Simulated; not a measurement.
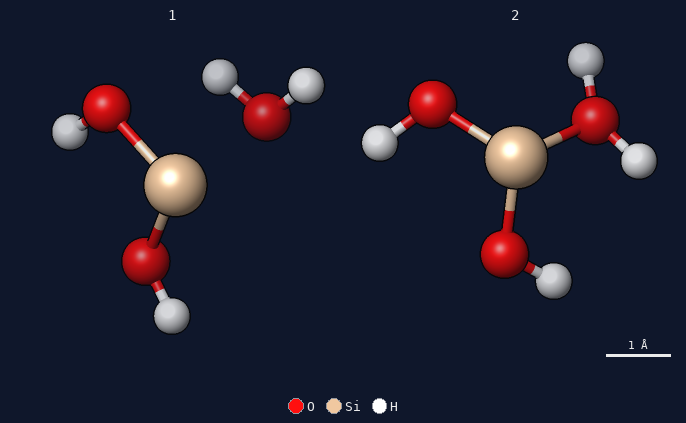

Two geometries of SiH4O3, drawn at one scale. One is the start of a relaxation, the other its converged end. Style: ball-and-stick. Shown face on.

Theory: RKS r2SCANh-D4/cc-pVDZ. Set-up: no spin polarisation; force threshold 0.02 eV/Å; at most 50 steps.

> Which one is relaxed?

Structure 1 is the relaxed one. The run was meant to prepare an end point of a later path (hydrogen shift) calculation, from a guessed geometry; whether the relaxed structure still is that end point isn't judged here. The atom that moves furthest after the best rigid fit is an H atom (1.19 Å). Largest moves by element: H 1.19 Å, Si 0.57 Å, O 0.41 Å. Near-neighbour distances that change, for instance: H–Si 2.001 → 2.732 Å, O–Si 1.618 → 2.307 Å, O–Si 1.592 → 1.708 Å, O–Si 1.623 → 1.723 Å. Bonds break, among them: O–Si (1.62 → 2.31 Å). Bond angles that change, for instance: H–O–H 144.2° → 103.9°, O–Si–O 108.6° → 95.3°, Si–O–H 115.9° → 113.7°. Among other motions, groups turn about O–Si by about 50°. Over 12 accepted moves (13 points after the start) the energy falls by 3.577 eV. Largest force component: 5.6 eV/Å at the start, 0.017 eV/Å at the end. The line search rejected the trial step at point 8 of the run, counted from 0.

Time and hardware: the r2SCANh-D4/cc-pVDZ relaxation behind this (8 atoms in its input) took 17 s of wall time on 2 threads of Intel Xeon 6975P-C (Granite Rapids), with a peak memory of 0.19 GiB. Command: `dft run input.yaml --threads 2 --pin off --max-ram 3072MiB --backend cpu --events-out ev --progress --plain --runs-dir out`. The host was shared, and the program was a development build.
